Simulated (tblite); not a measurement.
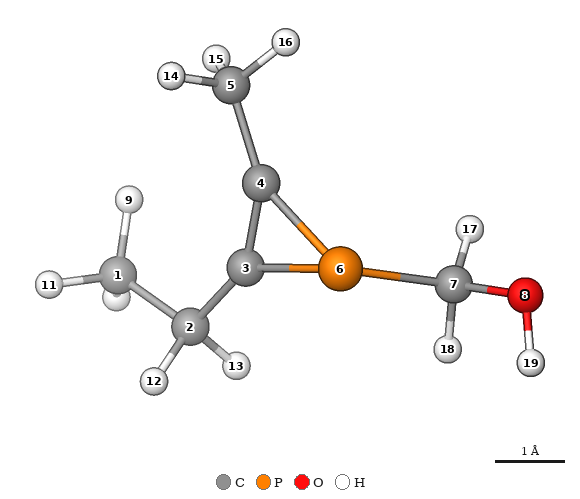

This is the input geometry for a relaxation of C6H11OP. The picture is a ball-and-stick view, seen at a tilt.

All numbers below come from GFN2-xTB geometry optimisation, gas phase in tblite 0.8.0.

```xyz
19

C    -2.1345   -1.6527   -0.3156
C    -0.7925   -1.6611    0.3160
C    -0.2137   -0.2799    0.4963
C    -0.3602    1.0555    0.3256
C    -1.2627    2.1469   -0.1623
P     1.2417    0.6385    1.1181
C     2.7405    0.4142    0.0307
O     3.8937    0.9945    0.5796
H    -2.3674   -0.7035   -0.8557
H    -2.1919   -2.4680   -1.0759
H    -2.9523   -1.7540    0.4483
H    -0.9248   -2.1411    1.3341
H    -0.0631   -2.3172   -0.1938
H    -2.0293    2.3847    0.5841
H    -1.7372    1.9004   -1.1289
H    -0.6720    3.1021   -0.2552
H     2.5814    0.7774   -0.9901
H     2.9072   -0.6885   -0.0185
H     4.3273    0.2611    1.0955
```

**What does the optimiser find from here?**

H19 moves most after the best rigid fit: 2.95 Å. Largest moves by element: H 2.95 Å, O 1.98 Å, P 0.74 Å, C 0.57 Å. Near-neighbour distances that change, for instance: P6–C7 1.865 → 1.912 Å, C3–C4 1.354 → 1.309 Å, C1–C2 1.483 → 1.526 Å, C2–H12 1.133 → 1.094 Å. Bond angles that change, for instance: C4–P6–C7 118.5° → 99.2°, C3–P6–C7 112.4° → 99.8°, H14–C5–H16 103.8° → 108.4°. Among other motions, torsion angles change about P6–C7 by about 115°, C4–C5 by about 65°, C1–C2 by about 40°. Over 267 geometry steps the energy falls by 81.8 kJ/mol. Cost: 2 s on 1 thread of Arm Neoverse V1, with other jobs on the host.

Step by step:

```json
{"step": "0", "E − E(0), kJ/mol": "0.00"}
{"step": "1", "E − E(0), kJ/mol": "-26.69"}
{"step": "2", "E − E(0), kJ/mol": "-34.50"}
{"step": "3", "E − E(0), kJ/mol": "-40.07"}
{"step": "4", "E − E(0), kJ/mol": "-43.58"}
{"step": "5", "E − E(0), kJ/mol": "-46.37"}
{"step": "6", "E − E(0), kJ/mol": "-49.01"}
{"step": "7", "E − E(0), kJ/mol": "-51.07"}
{"step": "8", "E − E(0), kJ/mol": "-52.85"}
{"step": "9", "E − E(0), kJ/mol": "-54.14"}
{"step": "10", "E − E(0), kJ/mol": "-55.39"}
{"step": "24", "E − E(0), kJ/mol": "-68.03"}
{"step": "37", "E − E(0), kJ/mol": "-71.68"}
{"step": "51", "E − E(0), kJ/mol": "-75.07"}
{"step": "64", "E − E(0), kJ/mol": "-75.75"}
{"step": "78", "E − E(0), kJ/mol": "-76.33"}
{"step": "91", "E − E(0), kJ/mol": "-76.59"}
{"step": "105", "E − E(0), kJ/mol": "-77.54"}
{"step": "118", "E − E(0), kJ/mol": "-78.05"}
{"step": "132", "E − E(0), kJ/mol": "-78.94"}
{"step": "145", "E − E(0), kJ/mol": "-79.15"}
{"step": "159", "E − E(0), kJ/mol": "-80.37"}
{"step": "172", "E − E(0), kJ/mol": "-80.64"}
{"step": "186", "E − E(0), kJ/mol": "-81.07"}
{"step": "199", "E − E(0), kJ/mol": "-81.16"}
{"step": "213", "E − E(0), kJ/mol": "-81.38"}
{"step": "226", "E − E(0), kJ/mol": "-81.60"}
{"step": "240", "E − E(0), kJ/mol": "-81.69"}
{"step": "253", "E − E(0), kJ/mol": "-81.77"}
{"step": "267", "E − E(0), kJ/mol": "-81.82"}
```

The structure at the end:

```xyz
19

C    -1.9984   -1.4970   -0.6436
C    -0.7989   -1.7573    0.2631
C    -0.1671   -0.4978    0.6892
C    -0.1636    0.8101    0.6419
C    -0.7909    2.0436    0.1431
P     1.2151    0.1789    1.6976
C     2.6130    0.1519    0.3932
O     2.3642    1.0221   -0.6815
H    -1.6902   -0.9361   -1.5226
H    -2.4380   -2.4378   -0.9670
H    -2.7563   -0.9232   -0.1153
H    -1.1054   -2.3189    1.1510
H    -0.0554   -2.3636   -0.2629
H    -0.7630    2.8247    0.9021
H    -1.8260    1.8485   -0.1354
H    -0.2567    2.4012   -0.7379
H     2.6894   -0.8523   -0.0313
H     3.5632    0.3875    0.8915
H     2.3552    1.9247   -0.3430
```

After the run, drawn alike:

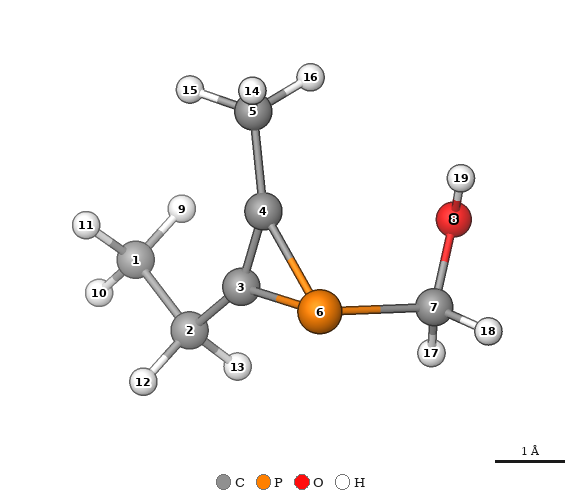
